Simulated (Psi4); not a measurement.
## COS: excited-state calculation

System: COS.
Method: TDDFT (wB97X)/cc-pVDZ, RKS (Psi4 1.11).

The geometry comes from this level: GFN2-xTB.

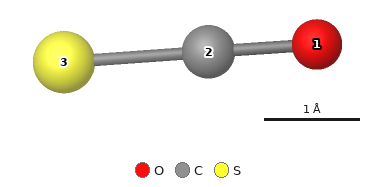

**Figure 1.** The input geometry (ball-and-stick view, seen at a tilt; atoms are numbered from 1 in the order of the input).

Input (cos.dat):
```python
memory 1600 MB

molecule m {
  0 1
  O      0.917690     0.682680     0.579560
  C      0.092740     0.066300     0.058350
  S     -1.010430    -0.748980    -0.637910
  units angstrom
  symmetry c1
}

set basis cc-pVDZ
set puream true
set scf_type direct
set dft_radial_points 99
set dft_spherical_points 590
set ints_tolerance 0.0001
set maxiter 60
set save_jk true

from psi4.driver.procrouting.response.scf_response import tdscf_excitations
E, wfn = energy('wb97x', return_wfn=True)
states = tdscf_excitations(wfn, states=4, tda=False)
```

Machine: 1 thread of AMD EPYC (Zen 3), 64 GiB of memory available, shared host.

Launch command:
```bash
psi4 cos.dat cos.out -n 1
```

Log:
```
Psi4 1.11 release

   => Loading Basis Set <=

    Name: CC-PVDZ
    Role: ORBITAL
    Keyword: BASIS

         ---------------------------------------------------------
                                   SCF
                              RKS Reference
                        1 Threads,   1525 MiB Core
         ---------------------------------------------------------

  ==> Geometry <==

    Molecular point group: c1
    Full point group: Cs

    Geometry (in Angstrom), charge = 0, multiplicity = 1:

       Center              X                  Y                   Z               Mass
    ------------   -----------------  -----------------  -----------------  -----------------
         O            1.409654044149     0.888866773030     0.000000000000    15.994914619570
         C            0.434820839922     0.270945341992     0.000000000000    12.000000000000
         S           -0.868418752320    -0.546373494273    -0.000000000000    31.972071174400

  Running in c1 symmetry.

  Rotational constants: A = 183033.19764  B =      0.20754  C =      0.20754 [cm^-1]
  Rotational constants: A = 5487197221.66915  B =   6221.80340  C =   6221.79635 [MHz]
  Nuclear repulsion =   80.187879623294720

  Charge       = 0
  Multiplicity = 1
  Electrons    = 30
  Nalpha       = 15
  Nbeta        = 15

  ==> Algorithm <==

  SCF Algorithm Type is DIRECT.
  DIIS enabled.
  MOM disabled.
  Fractional occupation disabled.
  Guess Type is SAD.
  Energy threshold   = 1.00e-06
  Density threshold  = 1.00e-06
  Integral threshold = 1.00e-04

  ==> Primary Basis <==

  Basis Set: CC-PVDZ
    Blend: CC-PVDZ
    Number of shells: 20
    Number of basis functions: 46
    Number of Cartesian functions: 49
    Spherical Harmonics?: true
    Max angular momentum: 2

  ==> DFT Potential <==

   => LibXC <=

    Version 7.1.2

   => Composite Functional: WB97X <=

    wB97X Hyb-GGA Exchange-Correlation Functional

    Deriv               =              1
    GGA                 =           TRUE
    Meta                =          FALSE

    Exchange Hybrid     =           TRUE
    MP2 Hybrid          =          FALSE

   => Exchange-Correlation Functionals <=

    1.0000   wB97X range-separated functional

   => Exact (HF) Exchange <=

    0.8423            HF,LR [omega = 0.3000]
    0.1577               HF

   => LibXC Density Thresholds  <==

    XC_HYB_GGA_XC_WB97X:  1.00E-14

   => Molecular Quadrature <=

    Radial Scheme          =       TREUTLER
    Pruning Scheme         =           NONE
    Nuclear Scheme         =       TREUTLER

    Blocking Scheme        =         OCTREE
    BS radius alpha        =              1
    Pruning alpha          =              1
    Radial Points          =             99
    Spherical Points       =            590
    Total Points           =         162435
    Total Blocks           =           1266
    Max Points             =            256
    Max Functions          =             46
    Weights Tolerance      =       1.00E-15

   => Loading Basis Set <=

    Name: (CC-PVDZ AUX)
    Role: JKFIT
    Keyword: DF_BASIS_SCF

  Starting with a DF guess...

  ==> Integral Setup <==

  DFHelper Memory: AOs need 0.012 GiB; user supplied 0.914 GiB.
  SCF_SUBTYPE=INCORE selected. In-core MEM_DF algorithm will be used.
  Using in-core AOs.

  ==> MemDFJK: Density-Fitted J/K Matrices <==

    J tasked:                   Yes
    K tasked:                   Yes
    wK tasked:                  Yes
    Omega:                3.000E-01
    Memory [MiB]:               936
    Algorithm:                 Core
    Schwarz Cutoff:           1E-04
    Mask sparsity (%):       5.2930
    Fitting Condition:        1E-10

   => Auxiliary Basis Set <=

  Basis Set: (CC-PVDZ AUX)
    Blend: CC-PVDZ-JKFIT
    Number of shells: 84
    Number of basis functions: 252
    Number of Cartesian functions: 292
    Spherical Harmonics?: true
    Max angular momentum: 3

  Cached 100.0% of DFT collocation blocks in 0.203 [GiB].

  Minimum eigenvalue in the overlap matrix is 6.5098529770E-03.
  Reciprocal condition number of the overlap matrix is 1.9122678216E-03.
    Using symmetric orthogonalization.

  ==> Pre-Iterations <==

  SCF Guess: Superposition of Atomic Densities via on-the-fly atomic UHF (no occupation information).

   -------------------------
    Irrep   Nso     Nmo
   -------------------------
     A         46      46
   -------------------------
    Total      46      46
   -------------------------

  ==> Iterations <==

                           Total Energy        Delta E     RMS |[F,P]|

   @DF-RKS iter SAD:  -511.05822912713001   -5.11058e+02   0.00000e+00
   @DF-RKS iter   1:  -511.45066081497350   -3.92432e-01   8.70023e-03 ADIIS/DIIS
   @DF-RKS iter   2:  -511.39413944559141    5.65214e-02   1.25039e-02 ADIIS/DIIS
   @DF-RKS iter   3:  -511.51108144041518   -1.16942e-01   7.49498e-04 ADIIS/DIIS
   @DF-RKS iter   4:  -511.51177261575589   -6.91175e-04   3.83692e-04 ADIIS/DIIS
   @DF-RKS iter   5:  -511.51193343384716   -1.60818e-04   1.01168e-04 ADIIS/DIIS
   @DF-RKS iter   6:  -511.51195442163186   -2.09878e-05   2.64842e-05 DIIS
   @DF-RKS iter   7:  -511.51195583982070   -1.41819e-06   3.52396e-06 DIIS
   @DF-RKS iter   8:  -511.51195587954828   -3.97276e-08   4.92773e-07 DIIS

  DF guess converged.

  ==> DirectJK: Integral-Direct J/K Matrices <==

    J tasked:                  Yes
    K tasked:                  Yes
    wK tasked:                 Yes
    Omega:               3.000E-01
    Integrals threads:           1
    Screening Type:           CSAM
    Screening Cutoff:        1E-04
    Incremental Fock:           No

   @RKS iter   9:  -511.51142579035832   -5.11511e+02   2.93436e-04 ADIIS/DIIS
   @RKS iter  10:  -511.51143544618355   -9.65583e-06   6.18579e-06 DIIS
   @RKS iter  11:  -511.51143547517279   -2.89892e-08   2.35357e-06 DIIS
   @RKS iter  12:  -511.51143547928683   -4.11404e-09   1.40333e-06 DIIS
   @RKS iter  13:  -511.51143548134809   -2.06126e-09   1.81791e-07 DIIS
  Energy and wave function converged.

  ==> Post-Iterations <==

   Electrons on quadrature grid:
      Ntotal   =   30.0000000655 ; deviation = 6.549e-08

    Orbital Energies [Eh]
    ---------------------

    Doubly Occupied:

       1A    -88.886404     2A    -19.300086     3A    -10.441532
       4A     -8.065140     5A     -6.028587     6A     -6.020339
       7A     -6.020339     8A     -1.275726     9A     -0.963013
      10A     -0.665375    11A     -0.596096    12A     -0.596096
      13A     -0.576563    14A     -0.399839    15A     -0.399839

    Virtual:

      16A      0.066027    17A      0.066034    18A      0.172921
      19A      0.291316    20A      0.518827    21A      0.533612
      22A      0.533613    23A      0.598258    24A      0.598262
      25A      0.605663    26A      0.671675    27A      0.671677
      28A      0.772423    29A      0.772425    30A      0.847091
      31A      0.962373    32A      1.044652    33A      1.100732
      34A      1.100750    35A      1.196328    36A      1.196328
      37A      1.358746    38A      1.573663    39A      1.573696
      40A      1.903724    41A      2.690202    42A      2.690203
      43A      2.779665    44A      3.208476    45A      3.208493
      46A      3.567978

    Final Occupation by Irrep:
              A
    DOCC [    15 ]
    NA   [    15 ]
    NB   [    15 ]

  @RKS Final Energy:  -511.51143548134809

   => Energetics <=

    Nuclear Repulsion Energy =             80.1878796232947195
    One-Electron Energy =                -862.8964547009862827
    Two-Electron Energy =                 300.7513881063777035
    DFT Exchange-Correlation Energy =     -29.5542485100342347
    Empirical Dispersion Energy =           0.0000000000000000
    VV10 Nonlocal Energy =                  0.0000000000000000
    Total Energy =                       -511.5114354813480873

Computation Completed

Properties will be evaluated at   0.000000,   0.000000,   0.000000 [a0]

Properties computed using the SCF density matrix

 Multipole Moments:

 ------------------------------------------------------------------------------------
     Multipole            Electronic (a.u.)      Nuclear  (a.u.)        Total (a.u.)
 ------------------------------------------------------------------------------------

 L = 1.  Multiply by 2.5417464519 to convert [e a0] to [Debye]
 Dipole X            :         -0.1262130           -0.0161433           -0.1423563
 Dipole Y            :         -0.0813290           -0.0101472           -0.0914762
 Dipole Z            :          0.0000000           -0.0000000            0.0000000
 Magnitude           :                                                    0.1692135

 ------------------------------------------------------------------------------------

	total time  =         15 seconds =       0.25 minutes

******************************************************************************************
**********                               WARNING                                **********
**********       The names of excited state variables changed between 1.5       **********
**********     and 1.6. For a quick solution, remove the symmetry specifier     **********
**********   from the variable name. For full details, see 'Notes on Psivars'   **********
**********                        in the documentation.                         **********
******************************************************************************************

         ---------------------------------------------------------
                         TDSCF excitation energies
         ---------------------------------------------------------

  ==> Options <==

     Residual threshold  : 1.0000e-04
     Initial guess       : denominators
     Reference           : RHF
     Solver type         : RPA (Hamiltonian)

  ==> Requested Excitations <==

      4 singlet states with A symmetry

  ==> Seeking the lowest 4 singlet states with A symmetry

                        Generalized Hamiltonian Solver

  ==> Options <==

    Max number of iterations        = 60
    Eigenvector tolerance           = 1.0000e-04
    Max number of expansion vectors = 800

  => Iterations <=
                              Max[D[value]]     Max[|R|]   # vectors
  HamiltonianSolver iter   1:   3.41564e-01  1.44240e-01     16
  HamiltonianSolver iter   2:   6.17725e-03  2.34475e-02     24
  HamiltonianSolver iter   3:   9.35736e-05  4.79070e-03     32
  HamiltonianSolver iter   4:   6.69366e-06  3.26680e-03     40
  HamiltonianSolver iter   5:   4.01885e-06  1.86946e-03     42
  HamiltonianSolver iter   6:   5.44665e-07  4.75662e-04     44
  HamiltonianSolver iter   7:   3.25458e-08  1.15256e-04     46
  HamiltonianSolver iter   8:   1.23275e-09  6.27910e-05     48      Converged

******************************************************************************************
**********                               WARNING                                **********
**********  Length-gauge rotatory strengths are **NOT** gauge-origin invariant  **********
******************************************************************************************

                                    Excitation Energy         Total Energy        Oscillator Strength             Rotatory Strength
     #   Sym: GS->ES (Trans)        au              eV              au          au (length)    au (velocity)    au (length)    au (velocity)
    ---- -------------------- --------------- --------------- --------------- --------------- --------------- --------------- ---------------
     1        A->A (1 A)       0.21349         5.80926        -511.29795       0.0000          0.0000         -0.0000         -0.0000
     2        A->A (1 A)       0.22570         6.14170        -511.28573       0.0000          0.0000         -0.0000          0.0000
     3        A->A (1 A)       0.22570         6.14170        -511.28573       0.0000          0.0000          0.0000         -0.0000
     4        A->A (1 A)       0.33528         9.12347        -511.17615       0.0018          0.0042          0.0000          0.0000

Contributing excitations and de-excitations
Only contributions with abs(coeff) > 1.00e-01 will be printed:

Excited State    1 (1 A):   0.21349 au   213.43 nm f = 0.0000
  Sums of squares: Xssq =  1.004593e+00; Yssq =  4.593179e-03; Xssq - Yssq =  1.000000e+00
     14a  ->  16a     0.708114 (50.142%)
     15a  ->  17a    -0.707790 (50.097%)

Excited State    2 (1 A):   0.22570 au   201.87 nm f = 0.0000
  Sums of squares: Xssq =  1.001437e+00; Yssq =  1.437062e-03; Xssq - Yssq =  1.000000e+00
     14a  ->  16a    -0.706788 (49.955%)
     15a  ->  17a    -0.707112 (50.001%)

Excited State    3 (1 A):   0.22570 au   201.87 nm f = 0.0000
  Sums of squares: Xssq =  1.001437e+00; Yssq =  1.437045e-03; Xssq - Yssq =  1.000000e+00
     14a  ->  17a    -0.706921 (49.974%)
     15a  ->  16a     0.706980 (49.982%)

Excited State    4 (1 A):   0.33528 au   135.90 nm f = 0.0018
  Sums of squares: Xssq =  1.002499e+00; Yssq =  2.499293e-03; Xssq - Yssq =  1.000000e+00
     15a  ->  18a     0.993113 (98.627%)

******************************************************************************************
**********                               WARNING                                **********
**********       The names of excited state variables changed between 1.5       **********
**********     and 1.6. For a quick solution, remove the symmetry specifier     **********
**********   from the variable name. For full details, see 'Notes on Psivars'   **********
**********                        in the documentation.                         **********
******************************************************************************************

    Psi4 run time: 0:00:41.28
```

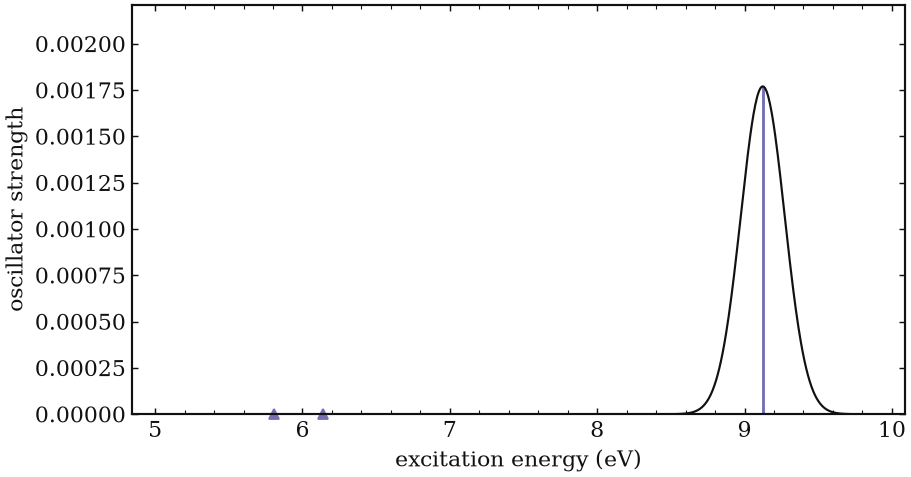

**Figure 2.** Computed excitations as sticks (degenerate states added up, dark ones marked on the axis), with a Gaussian envelope of 0.35 eV full width at half maximum, scaled to the tallest. Of the 4 states the lowest lies at 5.81 eV (f = 0.000); the strongest line is at 9.12 eV, or 136 nm (f = 0.002).

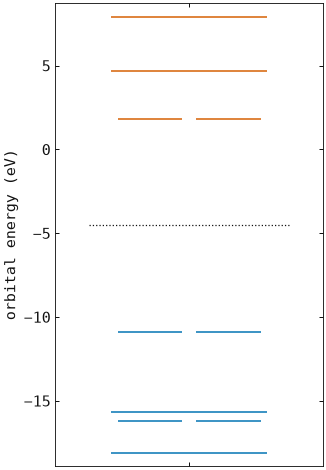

**Figure 3.** Orbital energies near the frontier; the dotted line parts filled from empty levels, and levels within 0.02 eV of each other stand side by side. Highest filled −10.88 eV, lowest empty 1.80 eV, 12.68 eV apart.

Key numbers:

- outcome: converged
- total energy: −511.511435 hartree
- basis functions: 46
- HOMO: −10.88 eV
- LUMO: 1.80 eV
- dipole moment: 0.43 D
- lowest excitation: 5.81 eV
- wall time: 43 s
- peak memory: 0.48 GiB

Remarks:

These settings are looser than, or depart from, a standard set-up, so the numbers are not reference values for this system.
